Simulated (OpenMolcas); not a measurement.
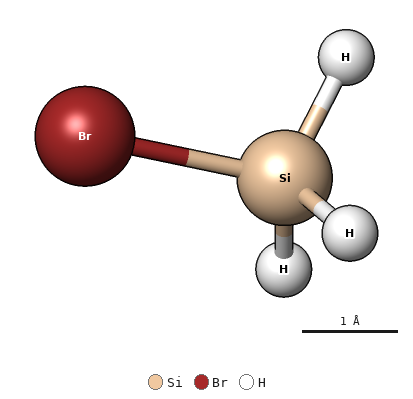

*The input geometry (ball-and-stick view, seen at a tilt).*

## Single-point calculation of SiH₃Br

SiH₃Br, SMILES [SiH3]Br, computed with HF/ANO-S-MB, RHF (OpenMolcas 26.06).

The geometry comes from this level: PBE0-D4/def2-TZVP.

Input
```
&gateway
 coord
 5
 bohr
 Si    -0.27858343     0.10601364    -0.08167396
 Br     3.50170030    -1.33250258     1.02659372
 H     -2.01170795    -0.19874250     2.09353309
 H     -1.18211818    -1.38205120    -2.27196103
 H     -0.02930965     2.80730154    -0.76649181
 basis = ANO-S-MB
 group = NoSym

&seward

&scf
 prorbitals = 0
```

Run on 1 thread of Arm Neoverse V2, 24 GiB of memory available, shared host.

Run as:
```bash
export MOLCAS_MEM=1860
pymolcas step1.input > step1.log
```

What the program printed
```
--- Start Module: gateway ---

                                              &GATEWAY

                       available to each process: 1.9 GB of memory, 1 thread

++    Symmetry information:
      ---------------------

                    Character Table for C1

                             E
                    a        1  x, y, xy, Rz, z, xz, Ry, yz, Rx, I
--

++    Basis set information:
      ----------------------

      Basis set label: SI.ANO-S...3S2P.

      Electronic valence basis set:
      ------------------
      Associated Effective Charge  14.000000 au
      Associated Actual Charge     14.000000 au
      Nuclear Model: Point charge

      Shell  nPrim  nBasis  Cartesian Spherical Contaminant
         s      13       3        X
         p      10       2        X

      Basis set label: BR.ANO-S...4S3P1D.

      Electronic valence basis set:
      ------------------
      Associated Effective Charge  35.000000 au
      Associated Actual Charge     35.000000 au
      Nuclear Model: Point charge

      Shell  nPrim  nBasis  Cartesian Spherical Contaminant
         s      17       4        X
         p      15       3        X
         d       9       1                 X

      Basis set label: H.ANO-S...1S.

      Electronic valence basis set:
      ------------------
      Associated Effective Charge   1.000000 au
      Associated Actual Charge      1.000000 au
      Nuclear Model: Point charge

      Shell  nPrim  nBasis  Cartesian Spherical Contaminant
         s       7       1        X
--

++    Molecular structure info:
      -------------------------

                    ************************************************
                    **** Cartesian Coordinates / bohr, angstrom ****
                    ************************************************

     Center  Label                x              y              z                     x              y              z
        1      SI1             -0.278583       0.106014      -0.081674             -0.147420       0.056100      -0.043220
        2      BR2              3.501700      -1.332503       1.026594              1.853020      -0.705130       0.543250
        3      H3              -2.011708      -0.198742       2.093533             -1.064550      -0.105170       1.107850
        4      H4              -1.182118      -1.382051      -2.271961             -0.625550      -0.731350      -1.202270
        5      H5              -0.029310       2.807302      -0.766492             -0.015510       1.485560      -0.405610

                    ***************************************
                    *    InterNuclear Distances / bohr    *
                    ***************************************

               1 SI1           2 BR2           3 H3            4 H4            5 H5
    1 SI1      0.000000
    2 BR2      4.193821        0.000000
    3 H3       2.797878        5.729000        0.000000
    4 H4       2.797869        5.728968        4.598476        0.000000
    5 H5       2.797869        5.728976        4.598472        4.598487        0.000000

                    *******************************************
                    *    InterNuclear Distances / angstrom    *
                    *******************************************

               1 SI1           2 BR2           3 H3            4 H4            5 H5
    1 SI1      0.000000
    2 BR2      2.219274        0.000000
    3 H3       1.480573        3.031656        0.000000
    4 H4       1.480568        3.031639        2.433408        0.000000
    5 H5       1.480568        3.031643        2.433407        2.433414        0.000000

                    **************************************
                    *    Valence Bond Angles / degree    *
                    **************************************
                          Atom centers                 Phi
                      3 H3       1 SI1      4 H4       110.53
                      3 H3       1 SI1      5 H5       110.53
                      4 H4       1 SI1      5 H5       110.53
--

            Nuclear Potential Energy            150.83023416 au

--- Stop Module: gateway /rc=_RC_ALL_IS_WELL_ ---

--- Start Module: seward ---

                                              &SEWARD

                       available to each process: 1.9 GB of memory, 1 thread

               SEWARD will generate:
                  Multipole Moment integrals up to order  2
                  Kinetic Energy integrals
                  Nuclear Attraction integrals (point charge)
                  One-Electron Hamiltonian integrals
                  Velocity integrals
                  Orbital angular momentum around (  2.4137  -0.9185   0.7076 )
                  Velocity quadrupole around (  2.4137  -0.9185   0.7076 )
                  Two-Electron Repulsion integrals

                   Integrals are discarded if absolute value <: 1.00E-14
                   Integral cutoff threshold is set to       <: 1.00E-16

            Nuclear Potential Energy            150.83023416 au

      Basis set specifications :
      Symmetry species         a
      Basis functions           30

--- Stop Module: seward /rc=_RC_ALL_IS_WELL_ ---
--- Module seward spent 1 second ---

--- Start Module: scf ---

                                                &SCF

                       available to each process: 1.9 GB of memory, 1 thread

++    Input section:
      --------------

      Header of the integral files:

      Cartesian coordinates in angstrom:
      -----------------------------------------------------
      No.  Label        X            Y            Z
      -----------------------------------------------------
       1   SI1       -0.14742000   0.05610000  -0.04322000
       2   BR2        1.85302000  -0.70513000   0.54325000
       3   H3        -1.06455000  -0.10517000   1.10785000
       4   H4        -0.62555000  -0.73135000  -1.20227000
       5   H5        -0.01551000   1.48556000  -0.40561000
      -----------------------------------------------------
      Nuclear repulsion energy =  150.83023416
--

++    Orbital specifications:
      -----------------------

      Symmetry species               1
                                     a
      Frozen orbitals                0
      Occupied orbitals             26
      Secondary orbitals             4
      Deleted orbitals               0
      Total number of orbitals      30
      Number of basis functions     30
--

      Molecular charge                           0.000

++    Optimization specifications:
      ----------------------------

      SCF Algorithm: Conventional
      Minimized density differences are used
      Number of density matrices in core                 5
      Maximum number of NDDO SCF iterations            400
      Maximum number of HF SCF iterations              400
      Threshold for SCF energy change             1.00E-09
      Threshold for density matrix                1.00E-04
      Threshold for Fock matrix                   1.50E-04
      Threshold for linear dependence             1.00E-09
      Threshold at which DIIS is turned on        1.50E-01
      Maximum depth in the DIIS procedure                5
      Maximum depth in the BFGS Hessian update          30
      Threshold at which QNR/C2DIIS is turned on  7.50E-02
      Threshold for Norm(delta) (QNR/C2DIIS)      1.00E-03
      All orbitals punched on: SCFORB
--

      Input vectors read from INPORB
      Orbital file label: *Guess orbitals

++ Convergence information
                                   SCF        iterations: Energy and convergence statistics

Iter     Tot. SCF        One-elec.       Two-elec.     Energy      Max Dij or  Max Fij      DNorm      TNorm      AccCon     Time
         Energy          Energy          Energy        Change      Delta Norm                                                in Sec.

 The total and one-electron energies are shifted by a value of      2000. a.u.

   1  -862.933734546 -2280.896154237  1267.132185534   0.00E+00    1.63E-01*   8.44E-02*    9.99E+00   2.95E+02   None         0.
   2  -862.988016808 -2282.859423583  1269.041172618  -5.43E-02*   2.17E-02*   9.91E-03*    8.34E-01   2.95E+02   EDIIS        0.
   3  -862.989037285 -2283.115208653  1269.295937211  -1.02E-03*   3.59E-03*   2.36E-03*    7.24E-02   2.95E+02   c2DIIS       0.
   4  -862.989095784 -2283.146091484  1269.326761543  -5.85E-05*   9.77E-04    3.97E-04*    9.23E-03   2.95E+02   QNRc2DIIS    0.
   5  -862.989097567 -2283.141722770  1269.322391047  -1.78E-06*   5.28E-04    1.44E-04     8.18E-04   2.95E+02   QNRc2DIIS    0.
   6  -862.989097814 -2283.139848244  1269.320516274  -2.47E-07*   1.32E-05    5.39E-06     6.06E-05   2.95E+02   QNRc2DIIS    0.
   7  -862.989097814 -2283.139896933  1269.320564962  -2.57E-10    1.56E-06    6.55E-07     6.62E-05   2.95E+02   QNRc2DIIS    0.

       Convergence after   7 Iterations
--

 *****************************************************************************************************************************
 *                                             SCF/KS-DFT Program, Final results                                             *
 *                                                       Final Results                                                       *
 *****************************************************************************************************************************

::    Total SCF energy                              -2862.9890978141
      One-electron energy                           -4283.1398969326
      Two-electron energy                            1269.3205649616
      Nuclear repulsion energy                        150.8302341569
      Kinetic energy (interpolated)                  2862.8699155080
      Virial theorem                                    1.0000416304
      Total spin, S(S+1)                                0.0000000000
      Total spin, S                                     0.0000000000
      Max non-diagonal density matrix element           0.0000018774
      Max non-diagonal Fock matrix element              0.0000001769

      No orbitals printed

++    Molecular charges:
      ------------------

      Mulliken charges per centre
      ---------------------------

                SI1     BR2     H3      H4      H5
      Total   13.6341 35.2486  1.0391  1.0391  1.0391

      N-E      0.3659 -0.2486 -0.0391 -0.0391 -0.0391

      Total electronic charge=   52.000000

      Total            charge=   -0.000000
--

++    Static properties:
      ------------------

      LoProp Charges per center

                   SI1      BR2      H3       H4       H5
      Nuclear     14.0000  35.0000   1.0000   1.0000   1.0000
      Electronic -13.6859 -35.1700  -1.0480  -1.0480  -1.0480

      Total        0.3141  -0.1700  -0.0480  -0.0480  -0.0480
--

++    Natural Bond Order analysis
      ---------------------------
      Based on LoProp computed density
      -------------------------------------------------------------------------------------
      Atom A       Atom B       Bond Order
      -------------------------------------------------------------------------------------
      NBO located      0.997 non-bonded electrons on atom SI1
      NBO located      1.000 non-bonded electrons on atom SI1
      NBO located      0.999 non-bonded electrons on atom SI1
      NBO located      1.000 non-bonded electrons on atom SI1
      NBO located      1.000 non-bonded electrons on atom SI1
      NBO located      1.012 non-bonded electrons on atom BR2
      NBO located      0.995 non-bonded electrons on atom BR2
      NBO located      0.998 non-bonded electrons on atom BR2
      NBO located      1.000 non-bonded electrons on atom BR2
      NBO located      1.000 non-bonded electrons on atom BR2
      NBO located      1.000 non-bonded electrons on atom BR2
      NBO located      1.000 non-bonded electrons on atom BR2
      NBO located      1.000 non-bonded electrons on atom BR2
      NBO located      1.000 non-bonded electrons on atom BR2
      NBO located      1.000 non-bonded electrons on atom BR2
      NBO located      1.000 non-bonded electrons on atom BR2
      NBO located      1.000 non-bonded electrons on atom BR2
      NBO located      1.000 non-bonded electrons on atom BR2
      NBO located      1.000 non-bonded electrons on atom BR2
      NBO located      1.000 non-bonded electrons on atom BR2
      NBO located      1.000 non-bonded electrons on atom BR2
      The remaining    6.265 electrons are to be considered as diffuse
--

++    Molecular properties:
      ---------------------

      Charge (e):
                      =   -0.0000
      Dipole Moment (debye):
      Origin of the operator (angstrom)=    1.2773   -0.4860    0.3745
                   X= -1.5028E+00               Y=  5.7186E-01               Z= -4.4058E-01           Total=  1.6672E+00
      Quadrupole Moment (debye*angstrom):
      Origin of the operator (angstrom)=    1.2773   -0.4860    0.3745
                  XX= -3.7734E+01              XY= -6.2682E-01              XZ=  4.8291E-01              YY= -3.9143E+01
                  YZ= -1.8377E-01              ZZ= -3.9240E+01
      In traceless form (debye*angstrom)
                  XX=  1.4572E+00              XY= -9.4023E-01              XZ=  7.2437E-01              YY= -6.5588E-01
                  YZ= -2.7565E-01              ZZ= -8.0128E-01
--

--- Stop Module: scf /rc=_RC_ALL_IS_WELL_ ---

.##################.
.# Happy landing! #.
.##################.

    Timing: Wall=1.78 User=1.40 System=0.33
```

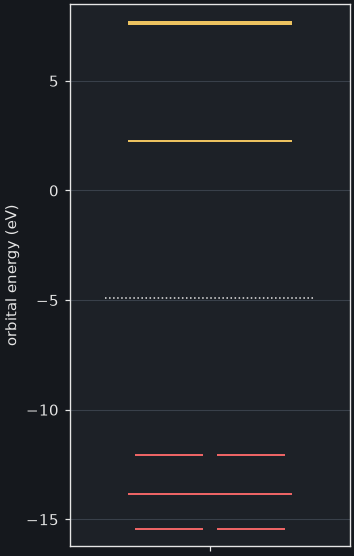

*Orbital energies near the frontier; the dotted line parts filled from empty levels, and levels within 0.02 eV of each other stand side by side.*

Highest filled −12.07 eV, lowest empty 2.28 eV, 14.35 eV apart.

Results in brief

- outcome: converged
- total energy: −2862.989098 hartree
- basis functions: 30
- HOMO: −12.07 eV
- LUMO: 2.28 eV
- dipole moment: 1.67 debye
- wall time: 2 s
- peak memory: 0.37 GiB
